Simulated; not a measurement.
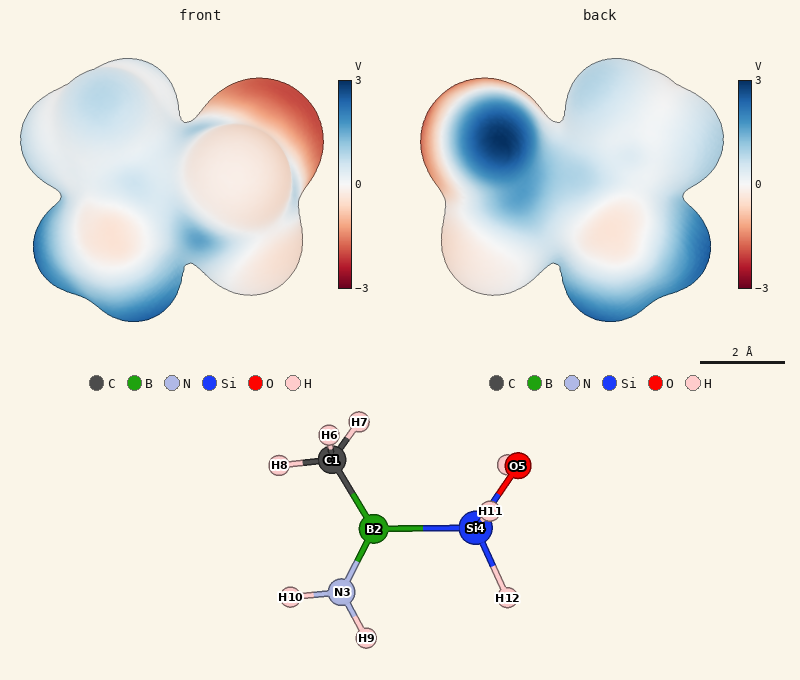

Figure. CH8BNOSi (SMILES CB(N)[SiH2]O). The molecular electrostatic potential painted on the density surface at 0.004 e/bohr³, seen from the front and from behind; the colour scale runs from red (negative) to blue (positive). The bare structure is drawn below in the same view.

All numbers below come from RKS PBE/def2-SVP.

The calculation's input:

```
crystal:
  periodic: [false, false, false]
  atoms:
    - { symbol: C, position_ang: [-1.6316, 0.0545, -0.1295] }
    - { symbol: B, position_ang: [-0.2219, -0.5212, -0.091] }
    - { symbol: "N", position_ang: [-0.0343, -1.985, -0.4406] }
    - { symbol: Si, position_ang: [1.3672, 0.6147, 0.3996] }
    - { symbol: O, position_ang: [0.7545, 2.1925, 0.7145] }
    - { symbol: H, position_ang: [-1.951, 0.5096, 0.8585] }
    - { symbol: H, position_ang: [-1.6811, 0.9269, -0.8784] }
    - { symbol: H, position_ang: [-2.3725, -0.6643, -0.4432] }
    - { symbol: H, position_ang: [0.6864, -2.0087, -1.1732] }
    - { symbol: H, position_ang: [0.4572, -2.4286, 0.4252] }
    - { symbol: H, position_ang: [1.925, 0.0488, 1.6246] }
    - { symbol: H, position_ang: [2.2821, 0.637, -0.6851] }
    - { symbol: H, position_ang: [0.4405, 2.5892, -0.1666] }
basis:
  gaussian: { orbitals: def2-SVP }
hamiltonian:
  xc: pbe
relax:
  f_tol: 0.015
  max_steps: 40
output:
  orbitals: {}
```

Launched as:

```sh
dft run input.yaml --threads 2 --pin off --max-ram 3072MiB --backend cpu --events-out ev --progress --plain --runs-dir out
```

The fields are those of the relaxed geometry.

Which sites attract a positive test charge, and which a negative one?

A positive charge is drawn to the negative regions and a negative charge to the positive ones. The most negative region (about −1.9 V) lies over O5, the most positive (about +2.9 V) over H13. O5 is a likely acceptor of a hydrogen bond.

Timing: the PBE/def2-SVP relaxation behind this (13 atoms in its input) took 48 s (wall time) on 2 threads of Intel Xeon Platinum 8488C (Sapphire Rapids). The host was shared with other jobs. The program was a development build.
